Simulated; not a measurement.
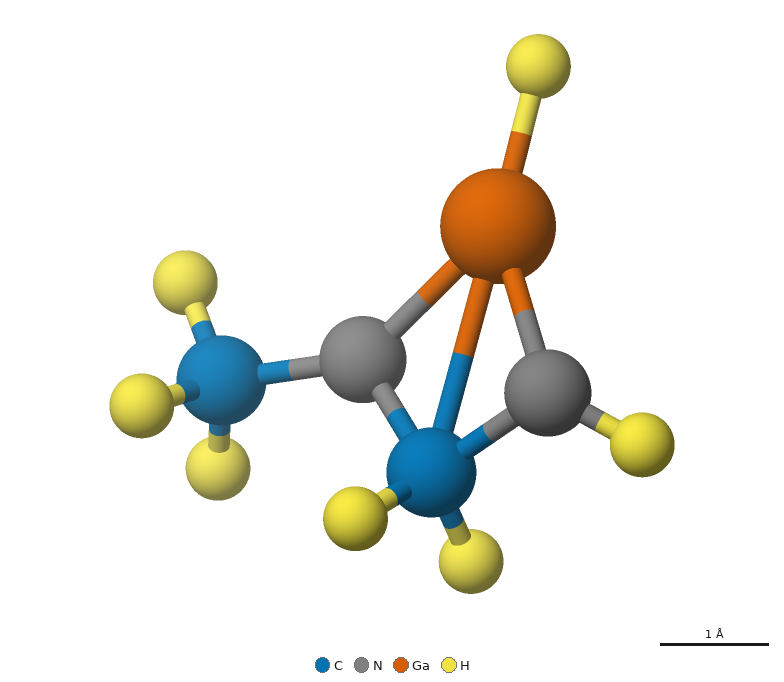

Starting geometry of the run.

Input:

```yaml
crystal:
  periodic: [false, false, false]
  atoms:
    - {symbol: C, position_ang: [-1.578536, -0.220038, 0.669105]}
    - {symbol: N, position_ang: [-0.399745, 0.113864, -0.063519]}
    - {symbol: C, position_ang: [0.805530, -0.682845, 0.085926]}
    - {symbol: N, position_ang: [1.813181, 0.206726, -0.483936]}
    - {symbol: Ga, position_ang: [0.514630, 1.452043, -0.929618]}
    - {symbol: H, position_ang: [-1.408969, -0.243261, 1.756531]}
    - {symbol: H, position_ang: [-1.978783, -1.203166, 0.381726]}
    - {symbol: H, position_ang: [-2.360910, 0.516215, 0.474583]}
    - {symbol: H, position_ang: [0.739152, -1.645916, -0.447169]}
    - {symbol: H, position_ang: [1.004287, -0.904354, 1.148731]}
    - {symbol: H, position_ang: [2.550864, -0.222439, -1.017651]}
    - {symbol: H, position_ang: [0.299319, 2.833162, -1.574719]}
basis:
  gaussian: {orbitals: def2-SVP}
hamiltonian: {xc: {name: BLYP}}
md: {timestep: 2 fs, n_steps: 30, ensemble: nvt_langevin, temperature: 500, initial_velocities: maxwell_boltzmann, friction: 0.01, seed: 385}
```

It was started with:

```sh
dft run in.yaml --threads 2 --pin off --events-out ev --progress --plain --max-ram 32768MiB --backend cpu
```

Output (its end):

```
mean field -57534.05490924 eV, -2114.3375199315 hartree, gradient 3.3e-5 eV, S^2 0.000000; 1 other end points of the search recorded, 0 dependent functions left out
the calculation of the forces begins
reference -57534.05525665 eV, -2114.3375326986 hartree; 32, 32 occupied and 91, 91 virtual orbitals, 1421 factors
md step    30: t =    60.00 fs  T =   283.7 K  F+E_penalty+E_count = -57534.05490924 eV  E_kin = 0.440105 eV  (32 SCF iters)
Total energy: -57534.05525665 eV, -2114.3375326986 hartree
Atom 0 at    -1.466079    -0.478971     0.708532 Å, force    -0.260162     0.275653     0.550028 eV/Å
Atom 1 at    -0.292319     0.119762     0.156218 Å, force     0.392277    -1.086491     0.666159 eV/Å
Atom 2 at     1.011241    -0.586467     0.266921 Å, force     0.434626     0.983009     0.907453 eV/Å
Atom 3 at     1.864946     0.397952    -0.412543 Å, force     1.145975     0.135824    -0.410821 eV/Å
Atom 4 at     0.318706     1.428127    -0.994270 Å, force     1.110029     1.149456     0.064306 eV/Å
Atom 5 at    -1.330780    -0.984002     1.702057 Å, force     0.223871     0.283389    -0.186644 eV/Å
Atom 6 at    -1.909533    -1.202467     0.052111 Å, force    -0.483640    -1.373488    -0.837762 eV/Å
Atom 7 at    -2.274550     0.249746     0.814127 Å, force    -0.273132     0.615642     0.317677 eV/Å
Atom 8 at     1.107752    -1.571804    -0.231932 Å, force    -0.459005    -0.431865     0.020828 eV/Å
Atom 9 at     1.285781    -0.745632     1.409808 Å, force    -0.350489     0.249279    -1.415658 eV/Å
Atom 10 at     2.858064     0.112912    -0.670748 Å, force    -1.569788     0.407806     0.204309 eV/Å
Atom 11 at     0.044580     3.014833    -1.416812 Å, force     0.089438    -1.208214     0.120125 eV/Å
Dipole moment:    -0.061864    -0.154712    -0.114648 e Å
```

The calculation finished and met its thresholds.

Cost: the run behind this (12 atoms in its input) took 65 s on 2 threads of AMD EPYC 7R13. The host was shared with other jobs. The program was a development build.
